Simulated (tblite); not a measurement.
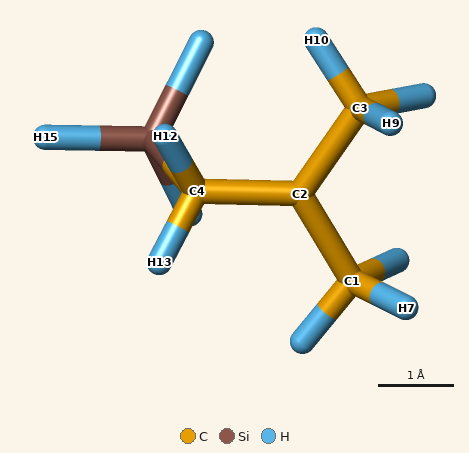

The structure as given in the input (stick view, seen at a tilt; atoms are numbered from 1 in the order of the input). Bond lengths as drawn: C–C 1.39 to 1.47 Å, C–H 1.08 to 1.09 Å, C–Si 2.07 Å and H–Si 1.46 Å.

Run report: C4H11Si (charge +1), relaxed scan

System: C4H11Si, charge +1.
Method: GFN2-xTB relaxed scan under a harmonic restraint, gas phase (tblite 0.8.0).

Input:
```
{"job": {"xc": "GFN2-xTB", "basis": "xTB", "coordinate": [["d", [5, 0], 1], ["d", [5, 1], -1]], "kind": "drive"}, "charge": 1, "multiplicity": 1}
C     -1.316188    -0.975896    -0.571324
C     -0.581710     0.204153    -0.094615
C     -1.038212     0.839346     1.149933
C      0.529745     0.687042    -0.777795
Si     2.110457    -0.394708     0.002938
H     -1.309073    -1.763273     0.184341
H     -2.368739    -0.719909    -0.709529
H     -0.925858    -1.365785    -1.507066
H     -1.904365     1.464852     0.913378
H     -0.285747     1.489998     1.588076
H     -1.384609     0.110822     1.880731
H      0.820360     1.708318    -0.558837
H      0.593817     0.438202    -1.830833
H      2.070831    -0.099982     1.431510
H      3.196464     0.216852    -0.749501
H      1.784838    -1.776898    -0.332068
```

The first line tells a small driver script what to run in tblite; the rest is the geometry in Å.

Command:
```bash
OMP_NUM_THREADS=1 python <driver script> task.json out
```

What the program printed:
```
point  coordinate     E/eV
  0     -0.887     -420.66993
  1     -0.744     -420.53334
  2     -0.596     -420.31594
  3     -0.434     -420.03203
  4     -0.260     -419.71669
  5     -0.073     -419.42134
```

Key numbers:

- outcome: converged
- hardware: 1 CPU thread, shared host
- wall time: 0.7 s
- peak memory: 0.19 GiB

Hardware used: one thread of Arm Neoverse V2. The machine was shared with other jobs.
